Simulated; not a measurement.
# Band gap of PtS2/PtS2 (1T bilayer) from density functionals to GW

Aim: the gap of PtS2/PtS2 (1T bilayer) at several levels of theory on one structure, with the time that each takes.

Main program and level: unnamed code; density functionals, hybrids and G0W0, plane waves, PAW.

## (1) The starting structure

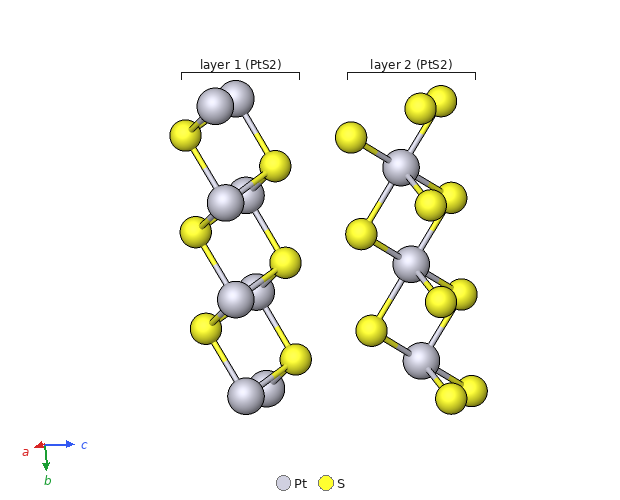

Start, viewed from the side, with the c axis across the page; platinum light grey, sulfur yellow. 1×3×1 cells are drawn. Bonds to atoms that aren't drawn are left out. Some periodic images of atoms are drawn too.

The cell holds 6 atoms: 2 Pt and 4 S. Cell: a = 3.548 Å, b = 3.548 Å, c = 38.400 Å, α = 90.0°, β = 90.0°, γ = 120.0°. Regions: layer 1 (PtS2), 3 atoms (1 Pt and 2 S); layer 2 (PtS2), 3 atoms (1 Pt and 2 S). Vacuum lies along c.

The structure was relaxed with PBE-D3(BJ). At the settings of the band run the largest force is still 0.10 eV/Å. The runs that relaxed it are not among those shown. Spin-orbit coupling is left out unless a step names it. The Coulomb interaction is cut off across the vacuum.

The logs state that the PAW files were generated under PBE.

## (2) PBE on the 6×6×1 mesh

Levels along a band path and on the mesh show where this functional puts the band edges.

This step: DFT, PBE, plane waves, PAW; PAW set soft_1.

Input file input.yaml:

```yaml
crystal:
  lattice:
    - [3.5482051191, 0.0, 0.0]
    - [-1.7741025596, 3.072835771, 0.0]
    - [0.0, 0.0, 38.4]
  atoms:
    - { symbol: Pt, position: [0.0, 0.0, 0.4332705896] }
    - { symbol: S, position: [0.3333333333, 0.6666666667, 0.4651733962] }
    - { symbol: S, position: [0.6666666667, 0.3333333333, 0.4009256785] }
    - { symbol: Pt, position: [0.3333333333, 0.6666666667, 0.5667712409] }
    - { symbol: S, position: [0.0, 0.0, 0.5990743215] }
    - { symbol: S, position: [0.6666666667, 0.3333333333, 0.53471209] }
  periodic: [true, true, false]
kpoints:
  mp_grid: { grid: [6, 6, 1] }
  band_path:
    path:
      - [0, 0, 0]
      - [0.5, 0, 0]
      - [0.3333333333333, 0.3333333333333, 0]
      - [0, 0, 0]
    npoints: 10
hamiltonian:
  xc: pbe
  pseudopotentials: { kind: paw, paw: { folder: soft_1 } }
scf:
  occupations: { method: fermi_dirac, width: 0.02 }
  n_extra_bands: 6
output:
  eigenvalues: true
  forces: true
  stress: true
  write_density: true
  write_potential: true
  elf: true
  volumetric_format: npy
```

The run is started by

```
dft run input.yaml --threads 4 --pin off --max-ram 17510MiB --backend cpu --events-out ev --progress --plain --runs-dir out
```

Numbers of over 12 decimals in the logs are rounded to 6 here.

Log:

```text
scf.n_extra_bands = 6 over 30 filled bands (N_el = 60.0): the run solves 36 bands
Engine: dft, aarch64-unknown-linux-gnu
Pseudopotentials: kind: paw
Pseudopotential: Pt, paw, valence charge 18, recommended cutoff 420 eV (normal), soft_1/Pt.paw
Pseudopotential: S, paw, valence charge 6, recommended cutoff 420 eV (normal), soft_1/S.paw
Functional definition: PBE
  parameter kappa = 0.804
  parameter beta = 0.066725
  exchange = pbe_x(kappa = kappa, mu = beta*pi^2/3)
  correlation = pbe_c(beta = beta)
Crystal: 6 atoms, lattice volume = 418.677 Å³
Basis set: ecut = 420 eV, 8067 PW (Γ), exchange–correlation on 48×48×540 points (8 copies of the dense FFT grid, shifted against one another)
Bands: 36, of which v1, the nominal top of the filled ones, is band 30 counted from 1 (29 counted from 0)
Symmetry: 6 space group operations
Space group: P3m1 (ITA 156), of the structure as read, at distance tolerance 7.5e-5 Å
k-points: 7 of 36 (time reversal used)
Non-local potential: Pt, projectors of the file, l = 0: 3, l = 1: 2, l = 2: 2, l = 3: 1
Non-local potential: S, projectors of the file, l = 0: 2, l = 1: 2, l = 2: 1
PAW form: soft (Blöchl's): semilocal exchange-correlation on the pseudo side does not see the compensation charge
PAW one-centre angular grid: Pt, 590 points (default); XC on 64 Gauss nodes
PAW one-centre angular grid: S, 110 points (default); XC on 64 Gauss nodes
Initial density: superposition of atomic densities (neutral atoms: chi_scale 0, normalization atom)
Initial wavefunctions: pseudopotential atomic-orbital guess
Functional: x = pbe(κ = 0.804, μ = 0.219515), c = pbe(β = 0.066725)
SCF iter   1: F=—  HF=-28662.435063 eV  |F-HF|=—  |Δ(HF+E_count)|=         —  Δρ=5.23e-2  dr2=1.40e1  ethr=3.10e-3  ⟨swp⟩=18.0  Hψ=2083  notcnv=0
preconditioner: auto → Resta (q_TF=auto, 1.974 Å⁻¹)  ε∞=3.0  [insulator: Δε(μ)=1.590 eV  Ē_g=8.525 eV  σ=0.020 eV  W_gap=1.00  n_scr=24 (ndim 8)  ℏωp=12.0 eV  f_vac=0.709  D(μ)=0.00/eV (n_scr^D=0)  ε∞_Penn≈3.0  vacuum switching on, ρ_ref=5.3e-3 e/Å³]
SCF iter   2: F=—  HF=-28660.739343 eV  |F-HF|=—  |Δ(HF+E_count)|=    1.70e0  Δρ=2.66e-2  dr2=4.96e0  ethr=3.10e-3  ⟨swp⟩=4.7  Hψ=832  notcnv=0  defer=14
SCF iter   3: F=—  HF=-28659.806769 eV  |F-HF|=—  |Δ(HF+E_count)|=   9.33e-1  Δρ=1.08e-2  dr2=1.79e-1  ethr=3.10e-3  ⟨swp⟩=4.3  Hψ=635  notcnv=0  defer=13
SCF iter   4: F=—  HF=-28659.865491 eV  |F-HF|=—  |Δ(HF+E_count)|=   5.87e-2  Δρ=4.48e-3  dr2=8.30e-1  ethr=2.99e-4  ⟨swp⟩=4.7  Hψ=628  notcnv=0  defer=14
SCF iter   5: F=—  HF=-28659.800842 eV  |F-HF|=—  |Δ(HF+E_count)|=   6.46e-2  Δρ=1.27e-3  dr2=1.12e-2  ethr=2.99e-4  ⟨swp⟩=3.9  Hψ=414  notcnv=0  defer=14
SCF iter   6: F=—  HF=-28659.801836 eV  |F-HF|=—  |Δ(HF+E_count)|=   9.94e-4  Δρ=6.38e-4  dr2=1.09e-2  ethr=1.86e-5  ⟨swp⟩=3.4  Hψ=633  notcnv=0  defer=14
SCF iter   7: F=—  HF=-28659.800951 eV  |F-HF|=—  |Δ(HF+E_count)|=   8.85e-4  Δρ=2.62e-4  dr2=6.28e-4  ethr=1.82e-5  ⟨swp⟩=2.4  Hψ=306  notcnv=0  defer=14
SCF iter   8: F=—  HF=-28659.801070 eV  |F-HF|=—  |Δ(HF+E_count)|=   1.19e-4  Δρ=1.50e-4  dr2=1.71e-4  ethr=1.05e-6  ⟨swp⟩=3.7  Hψ=577  notcnv=0  defer=14
SCF iter   9: F=—  HF=-28659.801063 eV  |F-HF|=—  |Δ(HF+E_count)|=   7.26e-6  Δρ=4.88e-5  dr2=4.02e-5  ethr=2.86e-7  ⟨swp⟩=3.0  Hψ=441  notcnv=0  defer=14
SCF iter  10: F=—  HF=-28659.801080 eV  |F-HF|=—  |Δ(HF+E_count)|=   1.72e-5  Δρ=1.91e-5  dr2=1.49e-6  ethr=6.71e-8  ⟨swp⟩=2.7  Hψ=430  notcnv=0  defer=14
SCF iter  11: F=—  HF=-28659.801081 eV  |F-HF|=—  |Δ(HF+E_count)|=   1.40e-6  Δρ=5.38e-6  dr2=2.01e-7  ethr=2.49e-9  ⟨swp⟩=3.1  Hψ=538  notcnv=0  defer=14
SCF iter  12: F=-28659.801082 eV  HF=-28659.801082 eV  |F-HF|=4.79e-9  |Δ(HF+E_count)|=   1.35e-7  Δρ=1.23e-6  dr2=1.36e-8  ethr=1.67e-10  ⟨swp⟩=30.4  Hψ=3086  notcnv=0
SCF 1 converged in 12 iterations: F = -28659.801082 eV  dr2 = 1.36e-8
[...]
NSCF: frozen V_eff on 31 k-points
SCF converged after 12 iterations
Free energy (F): -28659.801082 eV
Harris-Foulkes:  -28659.801082 eV  (|F-HF|=4.79e-9)
Internal energy: -28659.801082 eV  (E = F + TS)
E sigma→0 (E₀):  -28659.801082 eV
Fermi energy:    -5.137727 eV
--- Per-component energies (eV) ---
  E_band       = -1617.599575
  E_kinetic    = 1611.632307
  E_local      = -199008.859013  (includes V_loc(G=0)·N_el)
  E_nonlocal   = 543.839301
  E_hartree    = 98390.366659
  E_xc         = -819.079689
  E_vxc        = -872.076672  (∫ρ·V_xc dr)
  E_paw        = -21400.841439  (= ΣΔE_a)
  E_vpaw       = -672.879430  (= ΣTr[D̂ρ^β])
  E_aug_tail   = 0.002225  (compensation charges beyond the density's cutoff)
  E_ewald      = 92023.138567
  E_smearing   = -0.000000  (= −TS)
  E_closure    = 0.000000  (closes the sum)
  Σ components = -28659.801082   (vs F -28659.801082, Δ=0.00e0)
--- Forces (eV/Å), atoms counted from 1 ---
  atom   1  Pt    -0.00000000     0.00000000    -0.10347644
  atom   2  S     -0.00000000     0.00000000    -0.04568542
  atom   3  S      0.00000000    -0.00000000    -0.09459968
  atom   4  Pt    -0.00000000     0.00000000     0.09653524
  atom   5  S      0.00000000    -0.00000000     0.09639039
  atom   6  S      0.00000000     0.00000000     0.05086429
  max |Σ_I F_I| component: 2.84e-5 eV/Å
--- 2D stress c σ (N/m, compression-positive) ---
        3.147574       0.000000       0.000000
        0.000000       3.147574       0.000000
        0.000000       0.000000       0.000000
  P = ½ c Tr σ = 3.1476 N/m
--- Band table (eV; the first three rows and the last of 7) ---
  k-point 0: bands = [... 26 lower, -6.7406, -6.5629, -6.5629, -6.1023, -3.2641, -3.2641, -3.0308, -3.0308, ... 2 higher]
  k-point 1: bands = [... 26 lower, -6.5917, -6.4866, -6.4268, -5.8025, -4.3265, -4.1124, -3.6299, -3.3362, ... 2 higher]
  k-point 2: bands = [... 26 lower, -7.3162, -7.1248, -6.9986, -6.5924, -4.4031, -3.7953, -3.7032, -3.3436, ... 2 higher]
  k-point 6: bands = [... 26 lower, -7.2651, -7.1302, -6.9684, -6.9553, -4.4823, -4.2774, -4.1624, -3.7953, ... 2 higher]
```

It took 8.2 s on 4 threads of Arm Neoverse V2, shared host; peak memory 0.79 GiB.

The column dr2 measures how far the density is from self-consistency, as an energy; F and HF (Harris–Foulkes) agree once it is small.

This step gave:

* filled bands: 30
* gap: 1.036 eV
* valence top at: k = (0.067, 0.067, 0.000)
* conduction bottom at: k = (0.250, 0.000, 0.000)
* least direct gap: 1.395 eV
* cell height: 38.4 Å
* thickness between outer atoms: 7.609 Å
* ionisation potential (top face): 5.693 eV
* electron affinity (top face): 4.657 eV

Over mesh and path the gap is 1.036 eV, from k = (0.067, 0.067, 0.000) to k = (0.250, 0.000, 0.000). The least direct gap found is 1.395 eV, at k = (0.200, 0.000, 0.000). On the 6×6×1 mesh alone the same run gives 1.320 eV, so that mesh misses an edge of PBE: 1.320 − 1.036 = +0.284 eV.

## (3) PBE+SOC on the 6×6×1 mesh

This run has two-component orbitals with spin-orbit coupling.

This step: DFT, PBE with spin-orbit coupling, plane waves, PAW; PAW set soft_1.

Edit input.yaml of step 2 so:

```diff
@@ -17,13 +17,18 @@
     path:
-      - [0, 0, 0]
-      - [0.5, 0, 0]
-      - [0.3333333333333, 0.3333333333333, 0]
-      - [0, 0, 0]
-    npoints: 10
+      - [0.0, 0.0, 0.0]
+      - [0.5, 0.0, 0.0]
+      - [0.3333333333, 0.3333333333, 0.0]
+      - [0.0666666667, 0.0666666667, 0.0]
+      - [0.25, 0.0, 0.0]
+      - [0.2, 0.0, 0.0]
+    npoints: 1
 hamiltonian:
   xc: pbe
-  pseudopotentials: { kind: paw, paw: { folder: soft_1 } }
+  pseudopotentials: { kind: paw_fr, paw: { folder: soft_1 } }
 scf:
   occupations: { method: fermi_dirac, width: 0.02 }
-  n_extra_bands: 6
+  n_extra_bands: 12
+magnetization:
+  noncollinear: true
+  spin_orbit: true
 output:
@@ -32,5 +37 @@
   stress: true
-  write_density: true
-  write_potential: true
-  elf: true
-  volumetric_format: npy
```

Log:

```text
[...]
non-collinear run that drives no moment, with spin-orbit: no starting moment large enough to seed its density (crystal.atoms[].spin), no starting occupations that ask for one, no magnetisation constraint and no magnetic field, so the semilocal B_xc is pinned to zero
Crystal: 6 atoms, lattice volume = 418.677 Å³
Basis set: ecut = 420 eV, 8067 PW (Γ), exchange–correlation on 48×48×540 points (8 copies of the dense FFT grid, shifted against one another)
Bands: 72, of which v1, the nominal top of the filled ones, is band 60 counted from 1 (59 counted from 0)
Symmetry: 6 space group operations + 6 with time reversal
[...]
k-points: 7 of 36 (time reversal used)
Projection manifold: j_resolved (fully-relativistic pseudo-atomic orbitals)
[...]
atom   2  S     -0.00000000     0.00000000    -0.02770396
  atom   3  S      0.00000000    -0.00000000    -0.11504775
  atom   4  Pt     0.00000000    -0.00000000     0.10363713
  atom   5  S      0.00000000    -0.00000000     0.11708590
  atom   6  S     -0.00000000     0.00000000     0.03221389
  max |Σ_I F_I| component: 3.33e-5 eV/Å
--- 2D stress c σ (N/m, compression-positive) ---
        3.172224       0.000000       0.000000
        0.000000       3.172224       0.000000
        0.000000       0.000000       0.000000
  P = ½ c Tr σ = 3.1722 N/m
--- Band table (eV; the first three rows and the last of 7) ---
  k-point 0: bands = [... 56 lower, -6.4742, -6.4742, -6.0993, -6.0993, -3.3867, -3.3867, -3.1572, -3.1572, ... 8 higher]
  k-point 1: bands = [... 56 lower, -6.3590, -6.3260, -5.7928, -5.7922, -4.3333, -4.2999, -4.1259, -4.0955, ... 8 higher]
  k-point 2: bands = [... 56 lower, -6.8860, -6.8718, -6.5384, -6.5108, -4.3816, -4.3707, -3.8005, -3.7976, ... 8 higher]
  k-point 6: bands = [... 56 lower, -7.0294, -6.9261, -6.8719, -6.8652, -4.4947, -4.4102, -4.3093, -4.2074, ... 8 higher]
[key lines of the parts left out:]
SCF converged after 13 iterations
Magnetization: |M| = 0.0000 μB,  M = (+0.0000, +0.0000, +0.0000) μB
Free energy (F): -28729.201898 eV
Fermi energy:    -5.129599 eV
```

It took 37 s on 4 threads; peak memory 2.2 GiB.

This step gave:

* gap: 1.053 eV
* valence top at: k = (0.067, 0.067, 0.000)
* conduction bottom at: k = (0.250, 0.000, 0.000)
* least direct gap: 1.381 eV
* cell height: 38.4 Å
* thickness between outer atoms: 7.609 Å
* ionisation potential (top face): 5.678 eV
* electron affinity (top face): 4.624 eV

Over mesh and listed points the gap is 1.053 eV, from k = (0.067, 0.067, 0.000) to k = (0.250, 0.000, 0.000). The least direct gap found is 1.381 eV, at k = (0.200, 0.000, 0.000). On the 6×6×1 mesh alone the same run gives 1.298 eV, so that mesh misses an edge of PBE+SOC: 1.298 − 1.053 = +0.245 eV. PBE+SOC against PBE: 1.053 − 1.036 = +0.017 eV, with the same mesh, set of files (read in its fully relativistic form for the spin-orbit run) and cutoff, and both edges at the same k points. The spin-orbit run sees mesh and listed points alone, so its gap is an upper bound: the coupling can move an edge off these points, the more so as this crystal has no centre of inversion, and the change over the zone, its sign included where it is small, is not known.

## (4) HSE06 on the 6×6×1 mesh

HSE06 mixes in a quarter of exact exchange at short range.

This step: DFT, HSE06, plane waves, PAW; PAW set soft_1.

Edit input.yaml of step 3 so:

```diff
@@ -25,13 +25,8 @@
 hamiltonian:
-  xc: pbe
-  pseudopotentials: { kind: paw_fr, paw: { folder: soft_1 } }
+  xc: hse06
+  pseudopotentials: { kind: paw, paw: { folder: soft_1 } }
 scf:
-  occupations: { method: fermi_dirac, width: 0.02 }
-  n_extra_bands: 12
-magnetization:
-  noncollinear: true
-  spin_orbit: true
+  occupations: { method: fixed }
+  n_extra_bands: 6
 output:
   eigenvalues: true
-  forces: true
-  stress: true
```

Log:

```text
[...]
davidson cushion auto → on  (no smearing: the cushion is to keep the highest requested band from converging to the state above it; pin scf.eigensolver.cushion to override)
Crystal: 6 atoms, lattice volume = 418.677 Å³
Basis set: ecut = 420 eV, 8067 PW (Γ)
Bands: 36, of which v1, the nominal top of the filled ones, is band 30 counted from 1 (29 counted from 0)
Symmetry: 6 space group operations
[...]
k-points: 7 of 36 (time reversal used)
[...]
k-point 0: bands = [... 26 lower, -7.2924, -7.0971, -7.0971, -6.6106, -3.0237, -3.0237, -2.7613, -2.7613, ... 2 higher]
  k-point 1: bands = [... 26 lower, -7.3147, -7.1437, -7.1171, -6.3831, -4.1756, -3.9402, -3.3878, -3.0600, ... 2 higher]
  k-point 2: bands = [... 26 lower, -8.1440, -7.9209, -7.7441, -7.3266, -4.2216, -3.5729, -3.4519, -3.0455, ... 2 higher]
  k-point 6: bands = [... 26 lower, -8.2996, -8.1417, -7.9352, -7.9279, -4.2749, -4.0535, -3.9197, -3.5243, ... 2 higher]
  the weakly bound empty levels are not read free of the cell's end (exact_exchange)
[key lines of the parts left out:]
Free energy (F): -28666.177132 eV
Fermi energy:    -6.383064 eV
```

Run time: 2.5 min. Hardware: 4 threads; peak memory 6 GiB; 9.4 min of CPU time.

This step gave:

```
gap                             : 1.741 eV
valence top at                  : k = (0.067, 0.067, 0.000)
conduction bottom at            : k = (0.250, 0.000, 0.000)
least direct gap                : 2.141 eV
ionisation potential (top face) : 6.238 eV
electron affinity (top face)    : 4.497 eV
exact-exchange fraction         : 0.25
```

Over mesh and listed points the gap is 1.741 eV, from k = (0.067, 0.067, 0.000) to k = (0.250, 0.000, 0.000). The least direct gap found is 2.141 eV, at k = (0.200, 0.000, 0.000). On the 6×6×1 mesh alone the same run gives 2.108 eV, so that mesh misses an edge of HSE06: 2.108 − 1.741 = +0.367 eV. HSE06 against PBE: 1.741 − 1.036 = +0.705 eV, with the same mesh, files and cutoff, and both edges at the same k points.

(Continued in part 2 of 2.)

[Paths, hosts, dates, memory and timing lines, banners, echoed tables and standing remarks are left out of the program output.]

[Logs are printed without paths, hosts, clocks, repeated set-up lines and the standing remarks that a program may print on its own settings, such as how far it seeks lower states.]

[Runs of the session that timed out or met a known fault of the program may be left out.]

[Cells called generated may have been cut or substituted from an entry of the Crystallography Open Database or the Materials Project.]

[Hosts, paths, dates, database ids (printed as entryN), source tags and the programs' standing remarks are cut or masked in the printed files.]
